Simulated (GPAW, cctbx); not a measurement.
# Bonding in KRuCl6 as X-rays see it

Aim: compute the bonding part of the density of KRuCl6, find which reflections carry it, and see how it biases an ordinary refinement.

The cell comes from substitution in a known structure type and wasn't matched to any measured phase. All numbers below are calculated.

### 1. Relax the structure

The density hangs on the geometry, so cell and atoms are relaxed first, with the symmetry held. The cutoff is set higher than for the density because stress converges slowly with plane waves.

Settings: GPAW 26.7.0, PBE, 570 eV, 3×3×3 k-points, Fermi–Dirac width 0.05 eV, BFGS to 0.03 eV/Å.

```text
cell
1.0
     4.714000000    2.721629169    3.139000000
    -4.714000000    2.721629169    3.139000000
     0.000000000   -5.443258338    3.139000000
Ru K Cl
1 1 6
Direct
0.000000000 0.000000000 0.000000000
0.500000000 0.500000000 0.500000000
0.924700000 0.258100000 0.258100000
0.075300000 0.741900000 0.741900000
0.741900000 0.741900000 0.075300000
0.741900000 0.075300000 0.741900000
0.258100000 0.924700000 0.258100000
0.258100000 0.258100000 0.924700000
```

```console
$ OMP_NUM_THREADS=1 mpirun -n 4 gpaw python run.py > gpaw.log
```

```text
BFGS:    0      -27.508806        0.670904
BFGS:    1      -27.545110        0.517155
BFGS:    2      -27.606878        0.392235
BFGS:    3      -27.613083        0.405828
...
BFGS:   19      -27.737237        0.092399
BFGS:   20      -27.742295        0.062190
BFGS:   21      -27.744412        0.017249
cell  6.0832 6.0832 6.0832  99.96 99.96 99.96
volume 213.553 A^3, largest force 0.017 eV/A, largest stress 0.08 GPa
```

After 21 steps the volume has changed by -11.6 % and the energy by -0.236 eV; the largest stress left is 0.08 GPa. It took 3.2 min on 4 cores of Arm Neoverse V2 (shared host), peak memory 1.3 GiB.

Relaxed structure: R-3m (no. 166), a = 9.3170 Å, b = 9.3170 Å, c = 8.5221 Å, α = 90.00°, β = 90.00°, γ = 120.00°.

| atom | mult. | x | y | z |
| --- | --- | --- | --- | --- |
| Ru1 | 3 | 0 | 0 | 0 |
| K1 | 3 | 0 | 0 | 1/2 |
| Cl1 | 18 | 0.4330 | 0.2165 | 0.4905 |

### 2. Density and charge transfer

X-rays see the whole electron density, so the PAW density is rebuilt with its core regions. Subtracting spherical free atoms from the same code cancels the cores and leaves the deformation density Δρ, the part due to bonding.

Settings: PBE, 450 eV, 3×3×3 k-points, Fermi–Dirac width 0.05 eV; primitive cell of 8 atoms.

```console
$ OMP_NUM_THREADS=1 mpirun -n 4 gpaw python run.py > gpaw.log
```

```text
|iter:   1|       0s |  -31.942727 | -0.09 |       |
|iter:   2|       0s |  -29.753593 | -1.27 | -1.09 |
|iter:   3|       1s |  -27.680914 | -1.04 | -1.20 |
...
|iter:   9|       4s |  -27.551056c| -5.95 | -3.65 |
|iter:  10|       5s |  -27.551058c| -6.89 | -4.16c|
|iter:  11|       5s |  -27.551056c| -7.56c| -4.78c|
```

```text
grid (60, 60, 60)  electrons 165.000  moved by bonding 1.324 e
deformation density beyond 0.5 A of the nuclei: max 0.372, min -0.694 e/A^3
atom        x       y       z   Voronoi charge  moment
Ru1    0.0000  0.0000  0.0000      0.420       0.00
K 2    0.5000  0.5000  0.5000      0.176       0.00
Cl3    0.9235  0.2740  0.2740     -0.099       0.00
Cl4    0.0765  0.7260  0.7260     -0.099       0.00
Cl5    0.7260  0.7260  0.0765     -0.099       0.00
Cl6    0.7260  0.0765  0.7260     -0.099       0.00
Cl7    0.2740  0.9235  0.2740     -0.099       0.00
Cl8    0.2740  0.2740  0.9235     -0.099       0.00
mean inner potential of superposed free atoms 10.619 V
total magnetic moment 0.000 muB
```

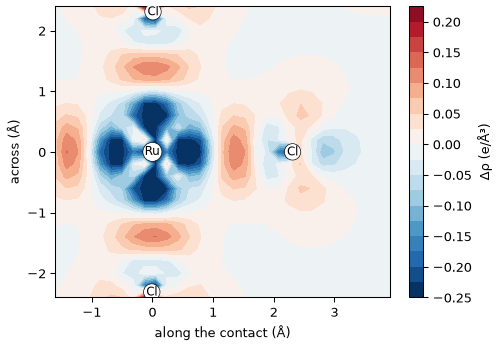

Deformation density in a plane through the shortest contact of the Ru atom at the origin; red gains electrons, blue loses them.

Cl gains most (-0.10 e) and Ru loses most (+0.42 e); Cl is the most electronegative element, but the order of the others doesn't follow electronegativity. Such charges fall far short of formal ones, since overlapping free atoms already put density on their neighbours. Along the shortest contact from the Ru atom at the map's origin, Ru–Cl at 2.31 Å, Δρ is +0.07 e/Å³ at the midpoint and highest, +0.13, 1.38 Å from Ru (points within 0.5 Å of a nucleus left out): little sits at the middle, as in a polar contact, whose build-up shifts to the more electronegative atom. At the midpoints of other shortest contacts it is 0.00 (Cl–Cl, 3.27 Å) e/Å³. Point values carry grid noise of about 0.01 e/Å³. The run needed 11 iterations, 9.7 s.

### 3. Structure factors

The Fourier components of Δρ, added to those of the free atoms, give the static X-ray structure factors; the Mott–Bethe relation turns them into the Fourier components V of the potential that fast electrons feel.

```text
static structure factors of the conventional cell: F in electrons, V (Mott-Bethe) in volts
   h  k  l      d  |F| table  |F| free   |F| DFT   change   |V| free  |V| DFT  change %
   1  0  1  5.8592   128.212   128.101   128.083   -0.018     1.654    1.658      0.3
   1  1  0  4.6585   154.443   154.478   153.822   -0.656     2.506    2.608      4.1
   1  0 -2  3.7679   138.034   137.959   136.895   -1.064     2.003    2.111      5.4
   2  0 -1  3.6464   158.756   158.644   158.302   -0.342     2.366    2.398      1.4
   2  0  2  2.9296    50.550    50.308    48.716   -1.592     0.141    0.238     69.5
   2  1  1  2.8714    68.709    68.998    70.359    1.361     2.072    1.992     -3.9
   0  0  3  2.8407   159.618   159.998   161.709    1.711     3.816    3.717     -2.6
   3  0  0  2.6896    39.519    39.240    38.237   -1.003     0.082    0.030    -63.3
   2  1 -2  2.4800   267.813   267.846   267.952    0.106     4.159    4.154     -0.1
   1  1  3  2.4253    76.159    76.012    75.234   -0.778     0.718    0.751      4.6
   2  2  0  2.3292   169.908   169.832   168.918   -0.914     2.299    2.335      1.5
   3  1 -1  2.1645   126.895   126.874   126.721   -0.154     1.604    1.610      0.3
   1  0  4  2.0599    80.653    80.480    79.827   -0.653     0.671    0.690      3.0
   3  1  2  1.9812    60.209    60.015    59.705   -0.309     0.323    0.332      2.7
```

The largest X-ray change is +1.71 e on 003, 1.1 % of |F|. For electrons V goes as (Z − F)/g², so a change of F counts against Z − F, which is small at low angle and wherever the atoms' terms cancel: |V| of 202 moves by +69.5 % (0.14 to 0.24 V) against -3.2 % in |F|. The last three rows still change by up to 0.65 e; the table stops while the angles are still low. The tabulated Hartree–Fock atoms differ from the free DFT atoms by up to 0.38 e, so the choice of reference atom matters too.

### 4. The functional ladder

The same geometry is run with other functionals, to see whether the bonding signal is larger than the spread between approximations. Free atoms are LDA for LDA and PBE otherwise. Any other changed setting is in the row's label.

```csv
run,ΔF 003 (e),ΔF 202 (e),ΔF 211 (e),q(Cl) (e),moved (e),time
PBE,+1.711,-1.592,+1.361,-0.099,1.324,9.7 s
LDA,+1.372,-1.439,+1.155,-0.094,1.201,9 s
revPBE,+1.898,-1.642,+1.476,-0.102,1.431,9.8 s
```

At the base's settings ΔF(003) spans +1.372 to +1.898 e, a spread of 31 % of the PBE value; over the three listed reflections the spread is at most 31 %, so the sign holds and the size hangs on the functional. Times are from shared hosts.

### 5. Refining ordinary atoms against data with bonding

Routine crystallography fits spherical atoms. To see the bias, intensities are simulated from tabulated atoms plus the DFT change ΔF, so that bonding alone can misfit (7168 reflections of the full sphere, merged to the counts below, to 0.5 Å, 1.5 % proportional noise plus counting noise, assumed isotropic U as listed, Δρ smeared by the mean U) and refined with cctbx over different ranges.

```csv
range,data,R1,GooF,U Ru1 (true 0.0042),U K1 (true 0.0056),U Cl1 (true 0.0058),largest shift (Å),"Δρ max, min (e/Å³)"
all data,676,0.0043,1.22,0.0042,0.0056,0.0058,0.0000,"0.20, -0.47"
"low resolution, d > 0.84",154,0.0047,1.68,0.0040,0.0056,0.0057,0.0004,"0.13, -0.18"
"high order, d < 0.75",463,0.0039,0.97,0.0042,0.0056,0.0058,0.0000,"0.17, -0.22"
"occupancies free, d > 0.7",256,0.0047,1.55,0.0041,0.0058,0.0058,0.0001,"0.18, -0.31"
```

With all data GooF is 1.22, diluted by the many high-angle data; the misfit shows at low resolution; the top residual peak lies 0.52 Å from Ru and 2.05 Å from Cl. No U is off by more than 3 s.u. at low resolution. With Ru1 held at 1 and the scale free, the other occupancies refine to K1 1.004(0.002) and Cl1 1.002(0.001), within three s.u. of full.

### 6. Answer

Bonding moves 1.32 e in the primitive cell of KRuCl6 and changes the structure factors of the conventional cell in the table above by at most 1.71 e (003, 1.1 %), and among reflections above 2 % of the strongest by up to 3.2 % (202). The shortest bond, Ru–Cl, has Δρ = +0.07 e/Å³ at its midpoint, low for a shared bond; with the charge transfer this is a polar contact. At the base's settings ΔF(003) spans +1.372 to +1.898 e, a spread of 31 % of the PBE value; over the three listed reflections the spread is at most 31 %, so the sign holds and the size hangs on the functional. With all data GooF is 1.22, diluted by the many high-angle data. Limits: static density, frozen cores, no spin–orbit coupling.

[Outputs are excerpts: Python notices, other lines and further rows are left out; steps that failed or that the build refused (PBEsol, TPSS) are not shown.]

[Logs are printed without paths, hosts, clocks, repeated set-up lines and the standing remarks that a program may print on its own settings, such as how far it seeks lower states.]
